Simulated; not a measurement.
# CH11NOSi3: molecular dynamics

The plan is to follow the molecule's vibrations and see whether its bonds hold. The start is relaxed first. Runs: 40 steps of 2 fs under a Nosé-Hoover thermostat at 2000 K; 150 steps of 1 fs at constant energy (fourth-order Milne integrator), with velocities drawn for 2000 K. SMILES of the start: C[Si@](N)([SiH3])O[SiH3].

Method: RKS PBE0/6-31G.

## 1. The starting structure

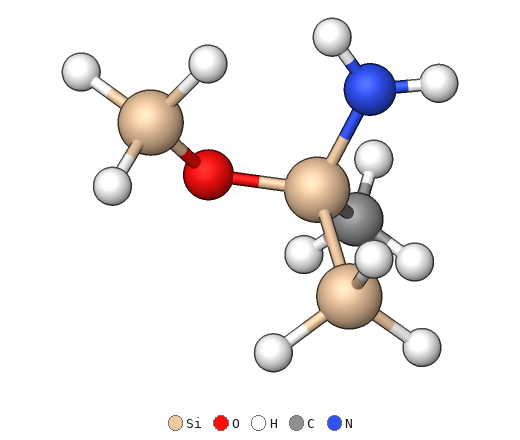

The starting structure, seen from a free direction (silicon light orange, oxygen red, hydrogen white, carbon grey, nitrogen blue).

Structure file:

```xyz
17

Si    0.0000    0.0000    0.0000
O     0.0000    0.0000    1.6800
Si   -1.3147   -0.4067    2.6436
H    -2.2390   -1.2403    1.8804
H    -0.8506   -1.1432    3.8157
H    -1.9987    0.8095    3.0733
C     1.7634    0.0000   -0.6227
H     2.1111   -1.0463   -0.7509
H     1.8119    0.5276   -1.5981
H     2.4154    0.5187    0.1108
Si   -1.0456    1.8115   -0.7393
H    -2.4302    1.4780   -1.0607
H    -1.0215    2.8436    0.2931
H    -0.3743    2.3069   -1.9374
N    -0.8572   -1.4851   -0.6061
H    -1.3922   -2.1014    0.0704
H    -0.8219   -1.7344   -1.6357
```

## 2. Preparing the start

The input, input.yaml:

```yaml
crystal:
  periodic: [false, false, false]
  atoms:
    - { symbol: Si, position_ang: [0.0, 0.0, 0.0] }
    - { symbol: O, position_ang: [0.0, 0.0, 1.68] }
    - { symbol: Si, position_ang: [-1.3147, -0.4067, 2.6436] }
    - { symbol: H, position_ang: [-2.239, -1.2403, 1.8804] }
    - { symbol: H, position_ang: [-0.8506, -1.1432, 3.8157] }
    - { symbol: H, position_ang: [-1.9987, 0.8095, 3.0733] }
    - { symbol: C, position_ang: [1.7634, 0.0, -0.6227] }
    - { symbol: H, position_ang: [2.1111, -1.0463, -0.7509] }
    - { symbol: H, position_ang: [1.8119, 0.5276, -1.5981] }
    - { symbol: H, position_ang: [2.4154, 0.5187, 0.1108] }
    - { symbol: Si, position_ang: [-1.0456, 1.8115, -0.7393] }
    - { symbol: H, position_ang: [-2.4302, 1.478, -1.0607] }
    - { symbol: H, position_ang: [-1.0215, 2.8436, 0.2931] }
    - { symbol: H, position_ang: [-0.3743, 2.3069, -1.9374] }
    - { symbol: "N", position_ang: [-0.8572, -1.4851, -0.6061] }
    - { symbol: H, position_ang: [-1.3922, -2.1014, 0.0704] }
    - { symbol: H, position_ang: [-0.8219, -1.7344, -1.6357] }
basis:
  gaussian: { orbitals: "6-31G" }
hamiltonian:
  xc: pbe0
relax:
  f_tol: 0.02
  max_steps: 40
```

Run with:

```bash
> dft run input.yaml --threads 1 --pin off --max-ram 2048MiB --backend cpu --events-out ev --progress --plain --runs-dir out
```

The log of the run (excerpt; [...] marks lines left out):

```text
Warning: RAYON_NUM_THREADS=1 ignored (pool sized by the plan → 1); use --threads N
[...]
Functional definition: PBE0
[...]
1185 factors; integrals over basis functions are off by at most 1.7e-4 eV
[...]
mean field -28367.06063525 eV, -1042.4702504612 hartree, gradient 1.8e-5 eV, S^2 0.000000; 0 other end points of the search recorded, 0 dependent functions left out
[...]
reference -28367.06066946 eV, -1042.4702517182 hartree; 37, 37 occupied and 51, 51 virtual orbitals, 1185 factors
relax step   1: F+E_penalty+E_count = -28367.06063525 eV  Δ(F+E_penalty+E_count) = +0.000e0 eV  max|allowed force component| = 2.213e0 eV/Å  Δτ_max = 0.0000 Å  (27 SCF iters, accepted)
[...]
relax step  10: F+E_penalty+E_count = -28368.06465302 eV  Δ(F+E_penalty+E_count) = -4.480e-2 eV  max|allowed force component| = 1.204e-1 eV/Å  Δτ_max = 0.2000 Å  (29 SCF iters, accepted)
[...]
relax step  13: F+E_penalty+E_count = -28368.07948102 eV  Δ(F+E_penalty+E_count) = -5.228e-3 eV  max|allowed force component| = 5.057e-2 eV/Å  Δτ_max = 0.1000 Å  (30 SCF iters, accepted)
[...]
relax step  14: F+E_penalty+E_count = -28368.07983539 eV  Δ(F+E_penalty+E_count) = -3.544e-4 eV  max|allowed force component| = 5.369e-2 eV/Å  Δτ_max = 0.0468 Å  (31 SCF iters, accepted)
[...]
relax step  15: F+E_penalty+E_count = -28368.08018478 eV  Δ(F+E_penalty+E_count) = -3.494e-4 eV  max|allowed force component| = 1.153e-1 eV/Å  Δτ_max = 0.0681 Å  (30 SCF iters, accepted)
[...]
1185 factors; integrals over basis functions are off by at most 1.7e-4 eV
```

## 3. More of the same log: start relaxed

Output, continued:

```text
mean field -28368.08065391 eV, -1042.5077354556 hartree, gradient 1.4e-5 eV, S^2 0.000000; 0 other end points of the search recorded, 0 dependent functions left out
the calculation of the forces begins
reference -28368.08068951 eV, -1042.5077367638 hartree; 37, 37 occupied and 51, 51 virtual orbitals, 1185 factors
relax step  16: F+E_penalty+E_count = -28368.08065391 eV  Δ(F+E_penalty+E_count) = -4.691e-4 eV  max|allowed force component| = 1.197e-1 eV/Å  Δτ_max = 0.0296 Å  (30 SCF iters, accepted)
these checks for a lower state are left out or cut short: starts, cluster_reference, orbital_swaps, neighbouring_geometries, increment
1185 factors; integrals over basis functions are off by at most 1.7e-4 eV
mean field evaluation 128: about -28368.0574 eV, gradient 1.5e-5 eV
mean field -28368.05741591 eV, -1042.5068814746 hartree, gradient 1.5e-5 eV, S^2 0.000000; 0 other end points of the search recorded, 0 dependent functions left out
the calculation of the forces begins
reference -28368.05745164 eV, -1042.5068827878 hartree; 37, 37 occupied and 51, 51 virtual orbitals, 1185 factors
relax step  17: F+E_penalty+E_count = -28368.05741591 eV  Δ(F+E_penalty+E_count) = +2.324e-2 eV  max|allowed force component| = 3.475e-1 eV/Å  Δτ_max = 0.0876 Å  (30 SCF iters, rejected (line search))
these checks for a lower state are left out or cut short: starts, cluster_reference, orbital_swaps, neighbouring_geometries, increment
1185 factors; integrals over basis functions are off by at most 1.7e-4 eV
mean field -28368.08218651 eV, -1042.5077917776 hartree, gradient 2.5e-5 eV, S^2 0.000000; 0 other end points of the search recorded, 0 dependent functions left out
the calculation of the forces begins
reference -28368.08222214 eV, -1042.5077930869 hartree; 37, 37 occupied and 51, 51 virtual orbitals, 1185 factors
relax step  18: F+E_penalty+E_count = -28368.08218651 eV  Δ(F+E_penalty+E_count) = -1.533e-3 eV  max|allowed force component| = 1.865e-2 eV/Å  Δτ_max = 0.0284 Å  (23 SCF iters, accepted)
these checks for a lower state are left out or cut short: starts, cluster_reference, orbital_swaps, neighbouring_geometries, increment
1185 factors; integrals over basis functions are off by at most 1.7e-4 eV
mean field -28368.08247061 eV, -1042.5078022179 hartree, gradient 2.6e-5 eV, S^2 0.000000; 0 other end points of the search recorded, 0 dependent functions left out
the calculation of the forces begins
reference -28368.08250625 eV, -1042.5078035277 hartree; 37, 37 occupied and 51, 51 virtual orbitals, 1185 factors
relax step  19: F+E_penalty+E_count = -28368.08247061 eV  Δ(F+E_penalty+E_count) = -2.841e-4 eV  max|allowed force component| = 2.874e-2 eV/Å  Δτ_max = 0.0277 Å  (24 SCF iters, accepted)
these checks for a lower state are left out or cut short: starts, cluster_reference, orbital_swaps, neighbouring_geometries, increment
1185 factors; integrals over basis functions are off by at most 1.7e-4 eV
mean field -28368.08269235 eV, -1042.5078103669 hartree, gradient 3.2e-5 eV, S^2 0.000000; 0 other end points of the search recorded, 0 dependent functions left out
the calculation of the forces begins
reference -28368.08272800 eV, -1042.5078116770 hartree; 37, 37 occupied and 51, 51 virtual orbitals, 1185 factors
relax step  20: F+E_penalty+E_count = -28368.08269235 eV  Δ(F+E_penalty+E_count) = -2.217e-4 eV  max|allowed force component| = 2.841e-2 eV/Å  Δτ_max = 0.0363 Å  (24 SCF iters, accepted)
these checks for a lower state are left out or cut short: starts, cluster_reference, orbital_swaps, neighbouring_geometries, increment
1185 factors; integrals over basis functions are off by at most 1.7e-4 eV
mean field -28368.08284292 eV, -1042.5078159000 hartree, gradient 2.2e-5 eV, S^2 0.000000; 0 other end points of the search recorded, 0 dependent functions left out
the calculation of the forces begins
reference -28368.08287857 eV, -1042.5078172101 hartree; 37, 37 occupied and 51, 51 virtual orbitals, 1185 factors
relax step  21: F+E_penalty+E_count = -28368.08284292 eV  Δ(F+E_penalty+E_count) = -1.506e-4 eV  max|allowed force component| = 2.630e-2 eV/Å  Δτ_max = 0.0316 Å  (24 SCF iters, accepted)
these checks for a lower state are left out or cut short: starts, cluster_reference, orbital_swaps, neighbouring_geometries, increment
1185 factors; integrals over basis functions are off by at most 1.7e-4 eV
mean field -28368.08295604 eV, -1042.5078200571 hartree, gradient 2.6e-5 eV, S^2 0.000000; 0 other end points of the search recorded, 0 dependent functions left out
the calculation of the forces begins
reference -28368.08299169 eV, -1042.5078213673 hartree; 37, 37 occupied and 51, 51 virtual orbitals, 1185 factors
relax step  22: F+E_penalty+E_count = -28368.08295604 eV  Δ(F+E_penalty+E_count) = -1.131e-4 eV  max|allowed force component| = 2.258e-2 eV/Å  Δτ_max = 0.0248 Å  (22 SCF iters, accepted)
these checks for a lower state are left out or cut short: starts, cluster_reference, orbital_swaps, neighbouring_geometries, increment
1185 factors; integrals over basis functions are off by at most 1.7e-4 eV
mean field evaluation 160: about -28368.0089 eV, gradient 3.4e-1 eV
mean field -28368.08305371 eV, -1042.5078236466 hartree, gradient 1.3e-5 eV, S^2 0.000000; 0 other end points of the search recorded, 0 dependent functions left out
the calculation of the forces begins
reference -28368.08308937 eV, -1042.5078249569 hartree; 37, 37 occupied and 51, 51 virtual orbitals, 1185 factors
relax step  23: F+E_penalty+E_count = -28368.08305371 eV  Δ(F+E_penalty+E_count) = -9.768e-5 eV  max|allowed force component| = 1.443e-2 eV/Å  Δτ_max = 0.0147 Å  (24 SCF iters, accepted)
these checks for a lower state are left out or cut short: starts, cluster_reference, orbital_swaps, neighbouring_geometries, increment
1185 factors; integrals over basis functions are off by at most 1.7e-4 eV
mean field -28368.08315094 eV, -1042.5078272198 hartree, gradient 1.4e-5 eV, S^2 0.000000; 0 other end points of the search recorded, 0 dependent functions left out
the calculation of the forces begins
reference -28368.08318660 eV, -1042.5078285301 hartree; 37, 37 occupied and 51, 51 virtual orbitals, 1185 factors
relax step  24: F+E_penalty+E_count = -28368.08315094 eV  Δ(F+E_penalty+E_count) = -9.723e-5 eV  max|allowed force component| = 2.314e-2 eV/Å  Δτ_max = 0.0262 Å  (23 SCF iters, accepted)
these checks for a lower state are left out or cut short: starts, cluster_reference, orbital_swaps, neighbouring_geometries, increment
1185 factors; integrals over basis functions are off by at most 1.7e-4 eV
mean field -28368.08321270 eV, -1042.5078294892 hartree, gradient 1.8e-5 eV, S^2 0.000000; 0 other end points of the search recorded, 0 dependent functions left out
the calculation of the forces begins
reference -28368.08324836 eV, -1042.5078307999 hartree; 37, 37 occupied and 51, 51 virtual orbitals, 1185 factors
relax step  25: F+E_penalty+E_count = -28368.08321270 eV  Δ(F+E_penalty+E_count) = -6.175e-5 eV  max|allowed force component| = 2.175e-2 eV/Å  Δτ_max = 0.0200 Å  (23 SCF iters, accepted)
these checks for a lower state are left out or cut short: starts, cluster_reference, orbital_swaps, neighbouring_geometries, increment
1185 factors; integrals over basis functions are off by at most 1.7e-4 eV
mean field -28368.08326817 eV, -1042.5078315277 hartree, gradient 2.2e-5 eV, S^2 0.000000; 0 other end points of the search recorded, 0 dependent functions left out
the calculation of the forces begins
reference -28368.08330383 eV, -1042.5078328384 hartree; 37, 37 occupied and 51, 51 virtual orbitals, 1185 factors
relax step  26: F+E_penalty+E_count = -28368.08326817 eV  Δ(F+E_penalty+E_count) = -5.547e-5 eV  max|allowed force component| = 1.255e-2 eV/Å  Δτ_max = 0.0127 Å  (24 SCF iters, accepted)
these checks for a lower state are left out or cut short: starts, cluster_reference, orbital_swaps, neighbouring_geometries, increment
1185 factors; integrals over basis functions are off by at most 1.7e-4 eV
mean field -28368.08333541 eV, -1042.5078339988 hartree, gradient 1.5e-5 eV, S^2 0.000000; 0 other end points of the search recorded, 0 dependent functions left out
the calculation of the forces begins
reference -28368.08337108 eV, -1042.5078353098 hartree; 37, 37 occupied and 51, 51 virtual orbitals, 1185 factors
relax step  27: F+E_penalty+E_count = -28368.08333541 eV  Δ(F+E_penalty+E_count) = -6.724e-5 eV  max|allowed force component| = 1.345e-2 eV/Å  Δτ_max = 0.0325 Å  (24 SCF iters, accepted)
1185 factors; integrals over basis functions are off by at most 1.7e-4 eV
mean field evaluation 192: about -28357.2036 eV, gradient 7.4e1 eV
mean field -28368.08333541 eV, -1042.5078339988 hartree, gradient 1.5e-5 eV, S^2 0.000000; 1 other end points of the search recorded, 0 dependent functions left out
the calculation of the forces begins
reference -28368.08337108 eV, -1042.5078353098 hartree; 37, 37 occupied and 51, 51 virtual orbitals, 1185 factors
Total energy: -28368.08337108 eV, -1042.5078353098 hartree
Atom 0 at    -0.153205    -0.036339    -0.196347 Å, force    -0.013452    -0.004235    -0.002570 eV/Å
Atom 1 at    -0.495348    -0.161542     1.466268 Å, force     0.011830     0.002171    -0.002642 eV/Å
Atom 2 at    -1.201534    -0.542498     2.952690 Å, force    -0.013426     0.001081     0.004119 eV/Å
Atom 3 at    -2.132760    -1.721414     2.821424 Å, force     0.003583     0.003081     0.000763 eV/Å
Atom 4 at    -0.129868    -0.882367     3.952555 Å, force     0.002350     0.000123     0.001399 eV/Å
Atom 5 at    -1.988602     0.634489     3.467230 Å, force     0.002092    -0.006057    -0.001722 eV/Å
Atom 6 at     1.731945    -0.108197    -0.370841 Å, force     0.002275     0.005577     0.005519 eV/Å
Atom 7 at     2.101067    -1.091250    -0.058307 Å, force    -0.000148    -0.005642     0.002233 eV/Å
Atom 8 at     2.030184     0.065468    -1.408859 Å, force     0.002337     0.001339    -0.005871 eV/Å
Atom 9 at     2.203193     0.645666     0.265922 Å, force    -0.001464    -0.001658    -0.000791 eV/Å
Atom 10 at    -1.146504     1.969597    -0.944382 Å, force    -0.000499     0.000913     0.003363 eV/Å
Atom 11 at    -2.647062     1.830862    -0.994195 Å, force     0.000241     0.001110    -0.000257 eV/Å
Atom 12 at    -0.817615     3.123176    -0.035732 Å, force     0.000024    -0.002799    -0.003880 eV/Å
Atom 13 at    -0.675581     2.318527    -2.332158 Å, force     0.000267    -0.000033    -0.000358 eV/Å
Atom 14 at    -0.821941    -1.342526    -1.164100 Å, force     0.007138     0.006871     0.001996 eV/Å
Atom 15 at    -1.773997    -1.354817    -1.492792 Å, force    -0.003619     0.000952    -0.000404 eV/Å
Atom 16 at    -0.326472    -2.208434    -1.311978 Å, force     0.000470    -0.002792    -0.000897 eV/Å
Dipole moment:     0.011005    -0.326631    -0.097399 e Å
```

It took 4.2 min on 1 thread of Arm Neoverse V1, shared host; peak memory 0.24 GiB.

Step by step:

```
step  energy from step 1 (eV)  largest force component (eV/Å)
   1                   0.0000                          2.2128
   2                  -0.6225                          0.8407
   3                  -0.7188                          0.3216
   4                  -0.7545                          0.4427
   5                  -0.7837                          0.7323
   6                  -0.8545                          0.3586
   7                  -0.9024                          0.2241
   8                  -0.9420                          0.2632
   9                  -0.9592                          0.7935
  10                  -1.0040                          0.1204
 11x                  -0.9724                          0.7798
  12                  -1.0136                          0.0615
  13                  -1.0188                          0.0506
  14                  -1.0192                          0.0537
  15                  -1.0195                          0.1153
  16                  -1.0200                          0.1197
 17x                  -0.9968                          0.3475
  18                  -1.0216                          0.0187
  19                  -1.0218                          0.0287
  20                  -1.0221                          0.0284
  21                  -1.0222                          0.0263
  22                  -1.0223                          0.0226
  23                  -1.0224                          0.0144
  24                  -1.0225                          0.0231
  25                  -1.0226                          0.0217
  26                  -1.0226                          0.0126
  27                  -1.0227                          0.0135
```

Step 1 is the start. 2 steps were tried and not accepted (11, 17; marked x where the table lists them).

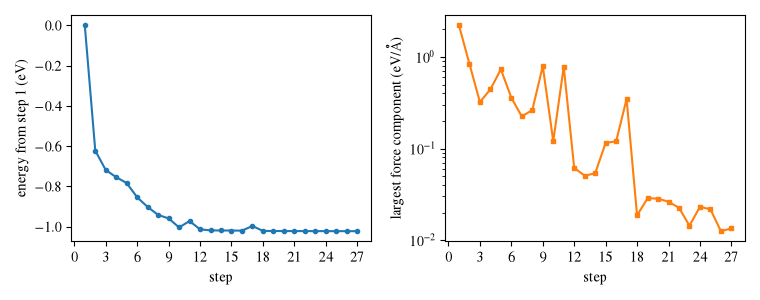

Energy and largest force along the relaxation.

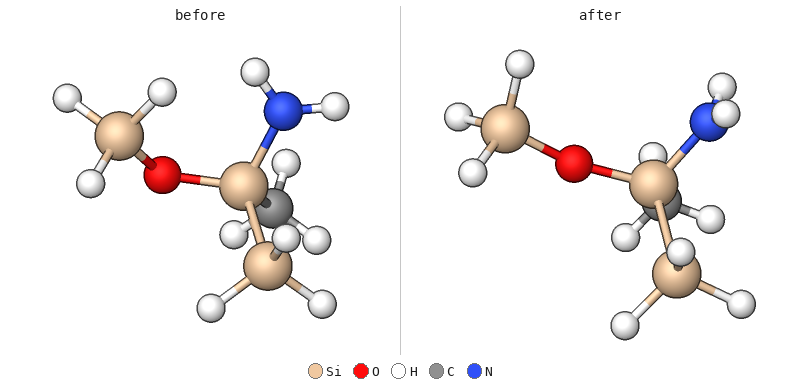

Before and after, at one scale.

After: Bond lengths (14 of 16 bonds, heavy atoms first): Si1–O2 1.702 Å, O2–Si3 1.689 Å, Si1–C7 1.895 Å, Si1–Si11 2.360 Å, Si1–N15 1.758 Å, Si3–H4 1.508 Å, Si3–H5 1.505 Å, Si3–H6 1.506 Å, C7–H8 1.096 Å, C7–H9 1.094 Å, C7–H10 1.094 Å, Si11–H12 1.508 Å, Si11–H13 1.505 Å, Si11–H14 1.506 Å. Angles (14 of 28 angles, heavy atoms first): Si1–O2–Si3 163.8°, O2–Si1–C7 106.7°, O2–Si1–Si11 106.7°, O2–Si1–N15 114.0°, C7–Si1–Si11 115.0°, C7–Si1–N15 107.4°, Si11–Si1–N15 107.3°, O2–Si3–H4 111.0°, O2–Si3–H5 109.8°, O2–Si3–H6 110.0°, Si1–C7–H8 110.1°, Si1–C7–H9 110.7°, Si1–C7–H10 110.4°, Si1–Si11–H12 110.6°.

## 4. Run 1

40 steps of 2 fs under a Nosé-Hoover thermostat at 2000 K, from the relaxed start.

The input, input.yaml:

```yaml
crystal:
  periodic: [false, false, false]
  atoms:
    - { symbol: Si, position_ang: [-0.153205, -0.036339, -0.196347] }
    - { symbol: O, position_ang: [-0.495348, -0.161542, 1.466268] }
    - { symbol: Si, position_ang: [-1.201534, -0.542498, 2.95269] }
    - { symbol: H, position_ang: [-2.13276, -1.721414, 2.821424] }
    - { symbol: H, position_ang: [-0.129868, -0.882367, 3.952555] }
    - { symbol: H, position_ang: [-1.988602, 0.634489, 3.46723] }
    - { symbol: C, position_ang: [1.731945, -0.108197, -0.370841] }
    - { symbol: H, position_ang: [2.101067, -1.09125, -0.058307] }
    - { symbol: H, position_ang: [2.030184, 0.065468, -1.408859] }
    - { symbol: H, position_ang: [2.203193, 0.645666, 0.265922] }
    - { symbol: Si, position_ang: [-1.146504, 1.969597, -0.944382] }
    - { symbol: H, position_ang: [-2.647062, 1.830862, -0.994195] }
    - { symbol: H, position_ang: [-0.817615, 3.123176, -0.035732] }
    - { symbol: H, position_ang: [-0.675581, 2.318527, -2.332158] }
    - { symbol: "N", position_ang: [-0.821941, -1.342526, -1.1641] }
    - { symbol: H, position_ang: [-1.773997, -1.354817, -1.492792] }
    - { symbol: H, position_ang: [-0.326472, -2.208434, -1.311978] }
basis:
  gaussian: { orbitals: "6-31G" }
hamiltonian:
  xc: pbe0
md:
  timestep: 2.0
  n_steps: 40
  ensemble: nvt_nose_hoover
  temperature: 2000.0
  initial_velocities: maxwell_boltzmann
  seed: 57798
  nose_hoover: { tau: 20.0, chain_length: 1 }
```

Run with:

```bash
> dft run input.yaml --threads 1 --pin off --max-ram 2048MiB --backend cpu --events-out ev --progress --plain --runs-dir out
```

The log of the run (excerpt; [...] marks lines left out):

```text
Warning: RAYON_NUM_THREADS=1 ignored (pool sized by the plan → 1); use --threads N
[...]
[... 1 set-up line as earlier in the session ...]
[...]
1183 factors; integrals over basis functions are off by at most 1.7e-4 eV
[...]
mean field -28368.08331897 eV, -1042.5078333946 hartree, gradient 7.3e-5 eV, S^2 0.000000; 0 other end points of the search recorded, 0 dependent functions left out
[...]
Atom 12 at    -2.229730     2.348223    -1.850078 Å, force     0.487348    -0.568459     0.131689 eV/Å
Atom 13 at    -1.950761     2.589531     0.537807 Å, force     0.743494    -0.804567    -1.095950 eV/Å
Atom 14 at    -0.537722    -1.371047    -1.698680 Å, force   -14.213580    15.805083    13.491342 eV/Å
Atom 15 at    -1.838565    -1.103771    -1.558668 Å, force     4.915523    -2.460178    -2.166680 eV/Å
Atom 16 at    -0.098531    -1.910360    -2.135965 Å, force     8.166970   -11.577347    -9.023325 eV/Å
Dipole moment:     0.201951     0.000902     0.014217 e Å
```

Run time: 6.4 min. Hardware: 1 thread of Arm Neoverse V1, shared host; peak memory 0.23 GiB.

[end of part 1 of 2]
